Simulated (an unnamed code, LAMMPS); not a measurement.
# Glassy 85GeO2-15Li2O (mol %) (78 atoms): geometry optimisation, part 2 of 3

Aim: bring glassy 85GeO2-15Li2O (mol %) (78 atoms) to a nearby minimum of the energy and see what moves.

unnamed code; Kohn-Sham DFT, LDA, PAW (set soft_2), plane waves.

The cell: 22 Ge, 8 Li and 48 O. The quench rate of 1000 K/ps far exceeds what a furnace or splat quench reaches. The network of bonds at the start is that of the classical potential that made the cell. The Brillouin zone is sampled at Γ only, in a cell whose shortest periodic width is 10 Å.

So far. Step 3 (Single point at the start): Neighbours are counted within 2.17 Å (O-Ge), 2.27 Å (O-Li).

**4. Relaxation**

With the cell held, the atoms are moved downhill towards a nearby minimum.

File input.yaml:

```yaml
crystal:
  lattice:
    - [10.44088, 0.0, 0.0]
    - [0.0, 10.44088, 0.0]
    - [0.0, 0.0, 10.44088]
  atoms:
    [... the 78 atom lines of step 3 ...]
kpoints:
  mp_grid: { grid: [1, 1, 1] }
hamiltonian:
  xc: lda
scf:
  occupations: { method: fixed }
output:
  forces: true
relax:
  f_tol: 0.05
  max_steps: 200
```

On the command line:

```bash
> dft run input.yaml --threads 4 --pin off --max-ram 8192MiB --backend cpu --events-out ev --progress --plain --runs-dir out
```

Numbers of over 12 decimals in the logs are rounded to 6 here.

Log:

```text
[...]
Crystal: 78 atoms, lattice volume = 1138.181 Å³
Basis set: ecut = 420 eV, 22143 PW (Γ)
Bands: 388, of which v1, the nominal top of the filled ones, is band 310 counted from 1 (309 counted from 0)
Symmetry: 1 space group operations
[...]
k-points: 1
[...]
SCF iter   1: F=—  HF=-121009.474330 eV  |F-HF|=—  |Δ(HF+E_count)|=         —  Δρ=1.39e-2  dr2=2.02e0  ethr=1.77e-3  ⟨swp⟩=5.0  Hψ=1177  notcnv=0  defer=75
[...]
SCF iter   7: F=-121008.840594 eV  HF=-121008.840601 eV  |F-HF|=6.93e-6  |Δ(HF+E_count)|=   5.73e-7  Δρ=4.30e-5  dr2=1.98e-5  ethr=1.01e-8  ⟨swp⟩=2.0  Hψ=1322  notcnv=0
SCF 1 converged in 7 iterations: F = -121008.840594 eV  dr2 = 1.98e-5
[...]
relax step   1: F+E_penalty+E_count = -121008.84059434 eV  Δ(F+E_penalty+E_count) = +0.000e0 eV  max|allowed force component| = 5.503e0 eV/Å  Δτ_max = 0.0000 Å  (7 SCF iters, dr2 threshold 6.25e-5 eV, accepted)
[...]
relax step   2: F+E_penalty+E_count = -121013.26676973 eV  Δ(F+E_penalty+E_count) = -4.426e0 eV  max|allowed force component| = 3.035e0 eV/Å  Δτ_max = 0.1724 Å  (7 SCF iters, dr2 threshold 1.00e-4 eV, accepted)
[...]
relax step   3: F+E_penalty+E_count = -121015.61933604 eV  Δ(F+E_penalty+E_count) = -2.353e0 eV  max|allowed force component| = 6.345e-1 eV/Å  Δτ_max = 0.1929 Å  (7 SCF iters, dr2 threshold 1.00e-4 eV, accepted)
relax step   4: F+E_penalty+E_count = -121015.91696665 eV  Δ(F+E_penalty+E_count) = -2.976e-1 eV  max|allowed force component| = 5.511e-1 eV/Å  Δτ_max = 0.1258 Å  (7 SCF iters, dr2 threshold 2.52e-5 eV, accepted)
relax step   5: F+E_penalty+E_count = -121016.14639813 eV  Δ(F+E_penalty+E_count) = -2.294e-1 eV  max|allowed force component| = 2.784e-1 eV/Å  Δτ_max = 0.1707 Å  (7 SCF iters, dr2 threshold 1.90e-5 eV, accepted)
relax step   6: F+E_penalty+E_count = -121016.31724855 eV  Δ(F+E_penalty+E_count) = -1.709e-1 eV  max|allowed force component| = 2.564e-1 eV/Å  Δτ_max = 0.1944 Å  (7 SCF iters, dr2 threshold 1.98e-5 eV, accepted)
relax step   7: F+E_penalty+E_count = -121016.43466798 eV  Δ(F+E_penalty+E_count) = -1.174e-1 eV  max|allowed force component| = 3.852e-1 eV/Å  Δτ_max = 0.1946 Å  (7 SCF iters, dr2 threshold 1.68e-5 eV, accepted)
relax step   8: F+E_penalty+E_count = -121016.49552389 eV  Δ(F+E_penalty+E_count) = -6.086e-2 eV  max|allowed force component| = 2.472e-1 eV/Å  Δτ_max = 0.0899 Å  (6 SCF iters, dr2 threshold 1.00e-4 eV, accepted)
relax step   9: F+E_penalty+E_count = -121016.55092012 eV  Δ(F+E_penalty+E_count) = -5.540e-2 eV  max|allowed force component| = 2.904e-1 eV/Å  Δτ_max = 0.0986 Å  (6 SCF iters, dr2 threshold 2.52e-5 eV, accepted)
relax step  10: F+E_penalty+E_count = -121016.61386755 eV  Δ(F+E_penalty+E_count) = -6.295e-2 eV  max|allowed force component| = 2.310e-1 eV/Å  Δτ_max = 0.1580 Å  (6 SCF iters, dr2 threshold 3.47e-5 eV, accepted)
relax step  11: F+E_penalty+E_count = -121016.66516627 eV  Δ(F+E_penalty+E_count) = -5.130e-2 eV  max|allowed force component| = 2.323e-1 eV/Å  Δτ_max = 0.1917 Å  (7 SCF iters, dr2 threshold 3.38e-5 eV, accepted)
relax step  12: F+E_penalty+E_count = -121016.70773823 eV  Δ(F+E_penalty+E_count) = -4.257e-2 eV  max|allowed force component| = 1.644e-1 eV/Å  Δτ_max = 0.0593 Å  (6 SCF iters, dr2 threshold 3.42e-5 eV, accepted)
relax step  13: F+E_penalty+E_count = -121016.75183974 eV  Δ(F+E_penalty+E_count) = -4.410e-2 eV  max|allowed force component| = 1.488e-1 eV/Å  Δτ_max = 0.1192 Å  (7 SCF iters, dr2 threshold 1.35e-5 eV, accepted)
relax step  14: F+E_penalty+E_count = -121016.80508990 eV  Δ(F+E_penalty+E_count) = -5.325e-2 eV  max|allowed force component| = 2.828e-1 eV/Å  Δτ_max = 0.1479 Å  (7 SCF iters, dr2 threshold 1.11e-5 eV, accepted)
relax step  15: F+E_penalty+E_count = -121016.94029064 eV  Δ(F+E_penalty+E_count) = -1.352e-1 eV  max|allowed force component| = 2.907e-1 eV/Å  Δτ_max = 0.1947 Å  (7 SCF iters, dr2 threshold 6.55e-5 eV, accepted)
relax step  16: F+E_penalty+E_count = -121017.12598146 eV  Δ(F+E_penalty+E_count) = -1.857e-1 eV  max|allowed force component| = 4.128e-1 eV/Å  Δτ_max = 0.1948 Å  (7 SCF iters, dr2 threshold 8.45e-5 eV, accepted)
relax step  17: F+E_penalty+E_count = -121017.28209660 eV  Δ(F+E_penalty+E_count) = -1.561e-1 eV  max|allowed force component| = 3.923e-1 eV/Å  Δτ_max = 0.1991 Å  (7 SCF iters, dr2 threshold 1.00e-4 eV, accepted)
relax step  18: F+E_penalty+E_count = -121017.37276342 eV  Δ(F+E_penalty+E_count) = -9.067e-2 eV  max|allowed force component| = 6.689e-1 eV/Å  Δτ_max = 0.1941 Å  (7 SCF iters, dr2 threshold 1.00e-4 eV, accepted)
relax step  19: F+E_penalty+E_count = -121017.51055308 eV  Δ(F+E_penalty+E_count) = -1.378e-1 eV  max|allowed force component| = 3.937e-1 eV/Å  Δτ_max = 0.1896 Å  (6 SCF iters, dr2 threshold 1.00e-4 eV, accepted)
relax step  20: F+E_penalty+E_count = -121017.58067919 eV  Δ(F+E_penalty+E_count) = -7.013e-2 eV  max|allowed force component| = 1.991e-1 eV/Å  Δτ_max = 0.1951 Å  (6 SCF iters, dr2 threshold 5.37e-5 eV, accepted)
relax step  21: F+E_penalty+E_count = -121017.60112734 eV  Δ(F+E_penalty+E_count) = -2.045e-2 eV  max|allowed force component| = 1.233e-1 eV/Å  Δτ_max = 0.0893 Å  (6 SCF iters, dr2 threshold 1.01e-5 eV, accepted)
relax step  22: F+E_penalty+E_count = -121017.61096493 eV  Δ(F+E_penalty+E_count) = -9.838e-3 eV  max|allowed force component| = 7.031e-2 eV/Å  Δτ_max = 0.0394 Å  (6 SCF iters, dr2 threshold 3.89e-6 eV, accepted)
relax step  23: F+E_penalty+E_count = -121017.61611432 eV  Δ(F+E_penalty+E_count) = -5.149e-3 eV  max|allowed force component| = 8.551e-2 eV/Å  Δτ_max = 0.0292 Å  (8 SCF iters, accepted)
relax step  24: F+E_penalty+E_count = -121017.62129910 eV  Δ(F+E_penalty+E_count) = -5.185e-3 eV  max|allowed force component| = 6.531e-2 eV/Å  Δτ_max = 0.0411 Å  (8 SCF iters, accepted)
relax step  25: F+E_penalty+E_count = -121017.62677560 eV  Δ(F+E_penalty+E_count) = -5.477e-3 eV  max|allowed force component| = 6.254e-2 eV/Å  Δτ_max = 0.0641 Å  (8 SCF iters, accepted)
relax step  26: F+E_penalty+E_count = -121017.63339902 eV  Δ(F+E_penalty+E_count) = -6.623e-3 eV  max|allowed force component| = 7.516e-2 eV/Å  Δτ_max = 0.0894 Å  (9 SCF iters, accepted)
relax step  27: F+E_penalty+E_count = -121017.64627021 eV  Δ(F+E_penalty+E_count) = -1.287e-2 eV  max|allowed force component| = 1.100e-1 eV/Å  Δτ_max = 0.1917 Å  (7 SCF iters, dr2 threshold 5.18e-6 eV, accepted)
relax step  28: F+E_penalty+E_count = -121017.66877123 eV  Δ(F+E_penalty+E_count) = -2.250e-2 eV  max|allowed force component| = 1.613e-1 eV/Å  Δτ_max = 0.1932 Å  (6 SCF iters, dr2 threshold 1.21e-5 eV, accepted)
relax step  29: F+E_penalty+E_count = -121017.71083947 eV  Δ(F+E_penalty+E_count) = -4.207e-2 eV  max|allowed force component| = 1.164e-1 eV/Å  Δτ_max = 0.1944 Å  (6 SCF iters, dr2 threshold 2.60e-5 eV, accepted)
relax step  30: F+E_penalty+E_count = -121017.71781751 eV  Δ(F+E_penalty+E_count) = -6.978e-3 eV  max|allowed force component| = 2.740e-1 eV/Å  Δτ_max = 0.1979 Å  (7 SCF iters, dr2 threshold 7.06e-6 eV, accepted)
relax step  31: F+E_penalty+E_count = -121017.74046835 eV  Δ(F+E_penalty+E_count) = -2.265e-2 eV  max|allowed force component| = 1.307e-1 eV/Å  Δτ_max = 0.0864 Å  (6 SCF iters, dr2 threshold 3.91e-5 eV, accepted)
relax step  32: F+E_penalty+E_count = -121017.67160255 eV  Δ(F+E_penalty+E_count) = +6.887e-2 eV  max|allowed force component| = 4.489e-1 eV/Å  Δτ_max = 0.1998 Å  (8 SCF iters, dr2 threshold 3.89e-6 eV, rejected (line search))
relax step  33: F+E_penalty+E_count = -121017.75460689 eV  Δ(F+E_penalty+E_count) = -1.414e-2 eV  max|allowed force component| = 7.434e-2 eV/Å  Δτ_max = 0.0882 Å  (9 SCF iters, accepted)
[...]
relax step  34: F+E_penalty+E_count = -121017.75730904 eV  Δ(F+E_penalty+E_count) = -2.702e-3 eV  max|allowed force component| = 4.869e-2 eV/Å  Δτ_max = 0.0169 Å  (8 SCF iters, accepted)
SCF converged after 8 iterations
Free energy (F): -121017.757309 eV
[...]
Internal energy: -121017.757309 eV  (E = F + TS)
E sigma→0 (E₀):  -121017.757309 eV
Fermi energy:    3.264740 eV
[...]
--- Forces (eV/Å), atoms counted from 1 ---
  atom   1  Ge     0.02355395     0.01001354     0.00380978
  atom   2  Ge    -0.02159057    -0.00935573     0.00534370
  atom   3  Ge     0.01110721     0.03383923     0.00040780
  atom   4  Ge    -0.00011778     0.01977315     0.00149754
  atom   5  Ge     0.00040427    -0.00208446     0.01337725
  atom   6  Ge     0.01871290     0.02751566    -0.00916970
  atom   7  Ge     0.00177351    -0.02365044     0.00333284
  atom   8  Ge    -0.03410245    -0.00921687    -0.03190639
  atom   9  Ge    -0.00321336     0.01218172     0.00977787
  atom  10  Ge    -0.00401112    -0.03117358    -0.01444024
  atom  11  Ge    -0.02432688    -0.01285692     0.02577722
  atom  12  Ge     0.01039773     0.01613187     0.00744667
  atom  13  Ge    -0.01295482    -0.00456583     0.00119034
  atom  14  Ge     0.02777820     0.03039394     0.00183829
[...]
atom  77  O      0.00351234    -0.01385715    -0.00792154
  atom  78  O     -0.01085125     0.00666233    -0.00332907
  max |Σ_I F_I| component: 6.72e-5 eV/Å
--- Relaxed structure (34 steps of the walk, 33 accepted, 0 SCFs on fresh bases) ---
  F+E_penalty+E_count = -121017.75730904 eV   max|allowed force component| = 4.869e-2 eV/Å
  atoms:
    - { symbol: Ge, position: [0.673442, 0.664995, 0.369589] }
    - { symbol: Ge, position: [0.241734, 0.792313, 0.494074] }
    - { symbol: Ge, position: [0.052055, 0.172515, 0.722705] }
    - { symbol: Ge, position: [0.466470, 0.482260, 0.542793] }
[...]
- { symbol: O, position: [0.386219, 0.080603, 0.034514] }
```

It took 5.5 min on 4 threads of Arm Neoverse V1, shared host; peak memory 1.3 GiB.

Step by step (22 of 34):

| step | energy less that of the first step (eV) | largest force component (eV/Å) |
| --- | --- | --- |
| 1 | 0.0000 | 5.5034 |
| 3 | -6.7787 | 0.6345 |
| 4 | -7.0764 | 0.5511 |
| 6 | -7.4767 | 0.2564 |
| 7 | -7.5941 | 0.3852 |
| 9 | -7.7103 | 0.2904 |
| 10 | -7.7733 | 0.2310 |
| 12 | -7.8671 | 0.1644 |
| 14 | -7.9645 | 0.2828 |
| 15 | -8.0997 | 0.2907 |
| 17 | -8.4415 | 0.3923 |
| 18 | -8.5322 | 0.6689 |
| 20 | -8.7401 | 0.1991 |
| 21 | -8.7605 | 0.1233 |
| 23 | -8.7755 | 0.0855 |
| 25 | -8.7862 | 0.0625 |
| 26 | -8.7928 | 0.0752 |
| 28 | -8.8282 | 0.1613 |
| 29 | -8.8702 | 0.1164 |
| 31 | -8.8999 | 0.1307 |
| 32 | -8.8310 | 0.4489 |
| 34 | -8.9167 | 0.0487 |

Relaxation step 32 was tried and not accepted.

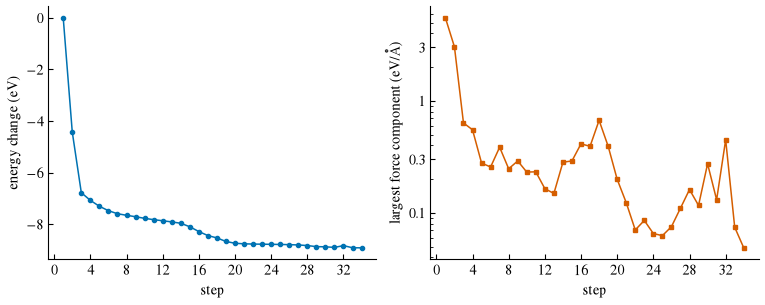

Energy and largest force along the relaxation.

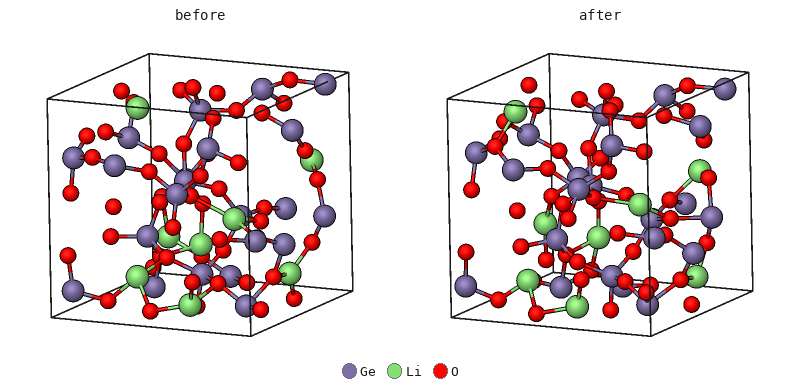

Before and after, at one scale. Bonds to atoms that aren't drawn are left out.

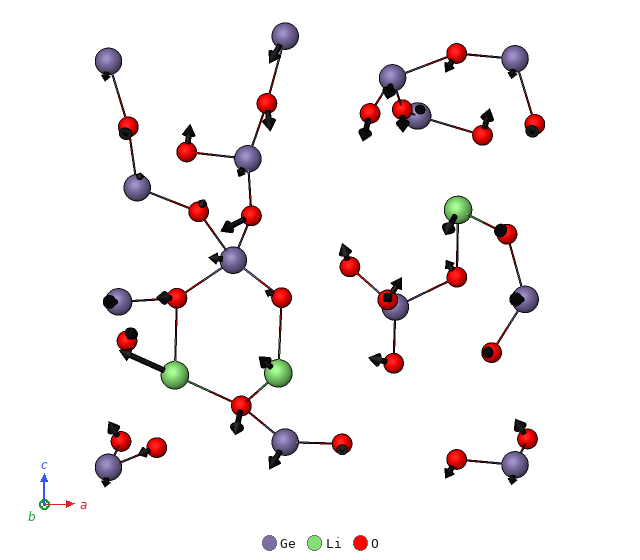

Displacements in the relaxation, scaled; the longest in the cell stands for 1.28 Å. Drawn is a slice 5 Å thick, seen along the normal of the ac plane. Bonds to atoms that aren't drawn are left out.

The atoms that moved most (Å):

| atom | dx | dy | dz | length |
| --- | --- | --- | --- | --- |
| Li24 | -1.161 | -0.073 | 0.534 | 1.280 |
| O34 | -0.562 | -0.357 | 0.840 | 1.072 |
| Li27 | -0.812 | -0.666 | -0.111 | 1.056 |
| Ge12 | 0.738 | -0.485 | -0.264 | 0.922 |
| O73 | -0.172 | -0.718 | -0.535 | 0.912 |
| Li23 | -0.287 | -0.673 | -0.409 | 0.838 |
| O54 | 0.678 | -0.314 | -0.357 | 0.828 |
| Ge11 | -0.290 | -0.751 | 0.068 | 0.808 |

The relaxation changed the energy by -114 meV/atom, and atoms moved by 0.55 Å r.m.s., 1.3 Å at most.

**5. Distances and neighbours after relaxation**

Bonds before and after, by the cutoffs listed below:

| pair | bonds before | bonds after | mean before (Å) | mean after (Å) | spread before (Å) | spread after (Å) |
| --- | --- | --- | --- | --- | --- | --- |
| O-Ge | 90 | 91 | 1.746 | 1.773 | 0.080 | 0.054 |
| O-Li | 21 | 24 | 1.993 | 1.955 | 0.069 | 0.108 |

Density 3.53 g/cm³, 14.59 Å³ an atom.

Pair distribution functions g(r), in bins of 0.2 Å:

| r (Å) | total | O-O | O-Ge | O-Li | Ge-Ge | Ge-Li | Li-Li |
| --- | --- | --- | --- | --- | --- | --- | --- |
| 1.60 | 0.16 | 0.00 | 0.47 | 0.00 | 0.00 | 0.00 | 0.00 |
| 1.80 | 4.36 | 0.00 | 11.52 | 2.80 | 0.00 | 0.00 | 0.00 |
| 2.00 | 0.65 | 0.00 | 0.45 | 3.89 | 0.00 | 0.00 | 0.00 |
| 2.20 | 0.10 | 0.00 | 0.00 | 0.77 | 0.00 | 0.00 | 0.00 |
| 2.40 | 0.10 | 0.06 | 0.00 | 0.41 | 0.00 | 0.00 | 2.51 |
| 2.60 | 0.54 | 1.26 | 0.00 | 0.35 | 0.00 | 0.37 | 0.00 |
| 2.80 | 1.44 | 3.25 | 0.11 | 0.31 | 0.00 | 2.27 | 0.00 |
| 3.00 | 1.50 | 3.03 | 0.19 | 0.65 | 0.60 | 2.60 | 0.00 |
| 3.20 | 1.03 | 0.66 | 0.42 | 0.92 | 4.87 | 1.97 | 1.45 |
| 3.40 | 0.91 | 0.72 | 0.62 | 1.01 | 2.14 | 1.95 | 1.28 |
| 3.60 | 0.67 | 0.45 | 1.02 | 0.55 | 0.14 | 0.79 | 1.07 |
| 3.80 | 1.00 | 0.74 | 1.18 | 1.95 | 0.13 | 0.72 | 0.99 |
| 4.00 | 0.98 | 0.79 | 1.36 | 0.81 | 0.46 | 0.98 | 0.92 |
| 4.20 | 1.07 | 0.69 | 1.56 | 1.47 | 0.53 | 0.75 | 0.00 |
| 4.40 | 1.25 | 0.69 | 1.96 | 1.41 | 0.96 | 0.91 | 0.74 |
| 4.60 | 1.08 | 0.72 | 1.35 | 1.39 | 0.98 | 0.96 | 2.63 |
| 4.80 | 0.83 | 0.94 | 0.69 | 1.03 | 0.73 | 0.77 | 0.00 |
| 5.00 | 0.90 | 1.18 | 0.58 | 0.61 | 1.05 | 1.33 | 1.12 |

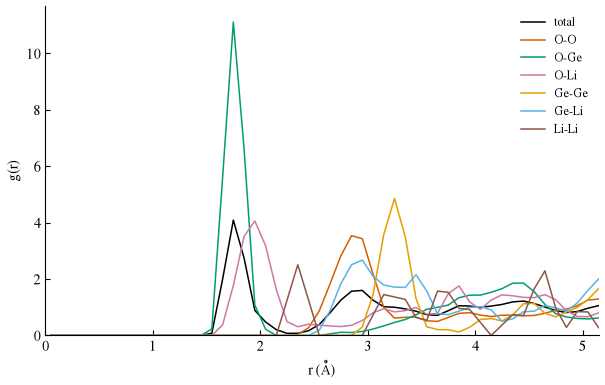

Pair distribution functions, lightly smoothed.

Bonds by pair of elements; cutoffs follow the first minimum of g(r), held within bounds set by covalent radii, and pairs that aren't listed don't count as bonded:

| pair A-B | cutoff (Å) | bonds | mean length (Å) | spread (Å) | shortest (Å) | B about A | A about B |
| --- | --- | --- | --- | --- | --- | --- | --- |
| O-Ge | 2.27 | 91 | 1.77 | 0.054 | 1.65 | 1.90 | 4.14 |
| O-Li | 2.27 | 24 | 1.96 | 0.108 | 1.79 | 0.5 | 3 |

How many atoms have how many bonded neighbours:

| element | mean | 2 | 3 | 4 | 5 |
| --- | --- | --- | --- | --- | --- |
| Ge | 4.14 | 0 | 0 | 19 | 3 |
| Li | 3 | 1 | 6 | 1 | 0 |
| O | 2.40 | 30 | 17 | 1 | 0 |

Bond angles (no mean is given where the spread exceeds 20°):

| angle | count | mean (°) | spread (°) |
| --- | --- | --- | --- |
| O-Ge-O | 144 | 109 | 13.9 |
| Ge-O-Ge | 43 | 134 | 9.8 |
| Ge-O-Li | 39 | 112 | 17.8 |
| O-Li-O | 25 | - | - |
| Li-O-Li | 5 | - | - |

Oxygen atoms by the number of network formers (Si, P, Ge, B, Al, As, Ga) bound to them:

| network formers bound to O | O atoms | per cent |
| --- | --- | --- |
| 0 | 0 | 0 |
| 1 | 5 | 10.4 |
| 2 | 43 | 89.6 |

Network units: each former by its oxygen neighbours and how many of them bridge to another former:

| former | O neighbours | bridging O | atoms |
| --- | --- | --- | --- |
| Ge | 4 | 3 | 4 |
| Ge | 4 | 4 | 15 |
| Ge | 5 | 4 | 1 |
| Ge | 5 | 5 | 2 |

Bond length by coordination (bonds to H left out):

| element | coordination | atoms | mean bond length (Å) |
| --- | --- | --- | --- |
| Ge | 4 | 19 | 1.76 |
| Ge | 5 | 3 | 1.85 |
| Li | 2 | 1 | 1.92 |
| Li | 3 | 6 | 1.96 |
| Li | 4 | 1 | 1.97 |
| O | 2 | 30 | 1.76 |
| O | 3 | 17 | 1.86 |
| O | 4 | 1 | 1.94 |

Rings of the network by King's shortest-path rule, up to 12 atoms, one path for each pair of neighbours; H, halogens, alkali and alkaline-earth atoms are left out, and the last column divides by all other atoms, bonded or not:

| ring size (atoms) | rings | per network atom |
| --- | --- | --- |
| 6 | 1 | 0.014 |
| 8 | 6 | 0.086 |
| 10 | 5 | 0.071 |
| 12 | 6 | 0.086 |

For some of the pairs, g(r) has its first main peak near 2.9 Å (O-O), 1.8 Å (O-Ge), 1.9 Å (O-Li), 3.3 Å (Ge-Ge) and 2.9 Å (Ge-Li). With the cutoffs above, 86 % of Ge atoms have 4, 75 % of Li atoms have 3 and 62 % of O atoms have 2 bonded neighbours. The O-Ge-O angle averages 109° with a spread of 14°. 90 % of the oxygens bridge two formers (Ge) and 10 % are non-bridging. The commonest Ge unit has 4 oxygens, 4 of them shared with other formers (15 of 22 atoms). Rings of 8 and 12 atoms are the most common (33 % each of those counted); sizes run from 6 to 12, where the search stops.

(Part 2 of 3 ends here.)

[Logs are printed without paths, hosts, clocks, repeated set-up lines and the standing remarks that a program may print on its own settings, such as how far it seeks lower states.]

[Hosts, paths, dates, database ids (printed as entryN), source tags and the programs' standing remarks are cut or masked in the printed files.]
